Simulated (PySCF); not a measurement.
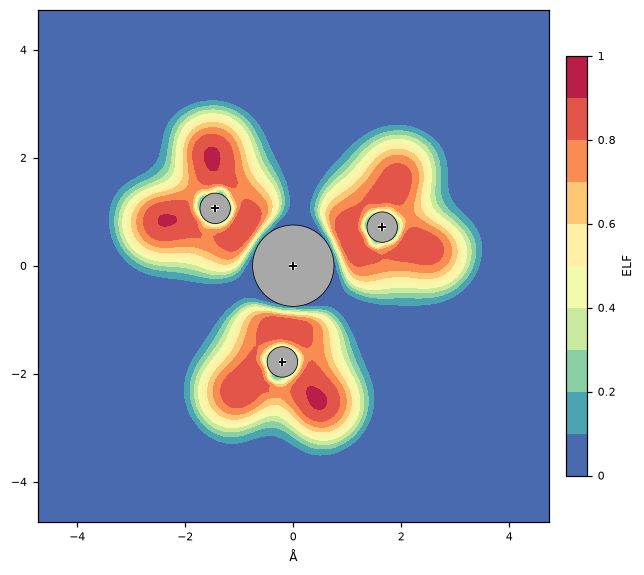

The ELF on a plane through atoms (crosses mark nuclei in the plane; grey discs cover the cores).

Computed with PySCF 2.14.0, wB97M-D3(BJ)/def2-TZVPD, SCF density, gas phase.

Candidates:
A. C2H6NaO (charge +1)
B. AlH6O3 (charge +3)

Q: Which system is this?

A: Candidate B: AlH6O3 on the plane of atoms O2, Al1 and O5, which holds Al and O. Al–O (1.79 Å): the ELF peaks at about 0.90 in the valence shell of O, 0.7 Å from its nucleus, and is about 0.55 at the midpoint.

Cost: of two timed runs behind this (inputs of 10 atoms), the shorter took 54 s of wall time and the longer 81 s, on one thread of Arm Neoverse N1 or Arm Neoverse V2. The hosts were shared with other jobs, which can slow a run.
